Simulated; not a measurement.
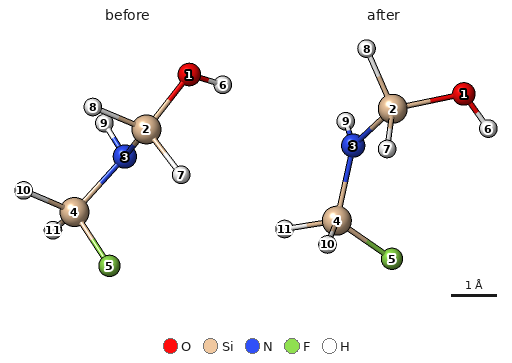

The structure of Si2NH6OF (coarse preliminary run) before (left) and after (right) a relaxation, at one scale.

Style: ball-and-stick. Shown from a free direction.

The start comes from a force field.

The calculation used RKS PBE-D4/def2-SVP.

Input file:
```yaml
crystal:
  periodic: [false, false, false]
  atoms:
    - {symbol: O, position_ang: [-0.166800, 1.997100, -1.460800]}
    - {symbol: Si, position_ang: [-0.736800, 0.665500, -0.687800]}
    - {symbol: N, position_ang: [0.677700, 0.201500, 0.175700]}
    - {symbol: Si, position_ang: [0.394000, -1.263400, 0.993000]}
    - {symbol: F, position_ang: [-0.712500, -0.949300, 2.121300]}
    - {symbol: H, position_ang: [0.182000, 2.710400, -0.901800]}
    - {symbol: H, position_ang: [-1.784600, 1.031100, 0.267200]}
    - {symbol: H, position_ang: [-1.047900, -0.412700, -1.644600]}
    - {symbol: H, position_ang: [1.391500, 0.035700, -0.508200]}
    - {symbol: H, position_ang: [-0.055000, -2.301800, 0.032700]}
    - {symbol: H, position_ang: [1.683800, -1.687100, 1.621400]}
basis:
  gaussian: {orbitals: def2-SVP}
hamiltonian: {xc: pbe, dispersion: d4}
relax: {f_tol: 0.03, max_steps: 200}
```

Run as
```bash
dft run in.yaml --threads 4 --pin off --events-out ev --progress --plain --max-ram 10444MiB
```

Summarise the run.

Answer. Over 15 geometry steps the energy falls by 84.7 kJ/mol. The largest force component goes from 1.4 to 0.019 eV/Å. The largest move after the best rigid fit is that of H10, 1.70 Å. By element the largest moves are H 1.70 Å, F 1.58 Å, N 0.71 Å, O 0.61 Å, Si 0.51 Å. Among the contacts that change: Si2–Si4 2.797 → 3.139 Å, Si2–H7 1.464 → 1.504 Å, O1–Si2 1.642 → 1.679 Å, Si2–N3 1.721 → 1.758 Å. Bond angles that change, for instance: Si2–N3–Si4 109.6° → 128.0°, O1–Si2–N3 99.8° → 114.2°, Si2–N3–H9 106.7° → 115.6°.

Time and hardware: the run behind this (11 atoms in its input) took 20 s of wall time on 4 threads of Arm Neoverse V1. The host was shared, so the time is rough. The program was a development build.
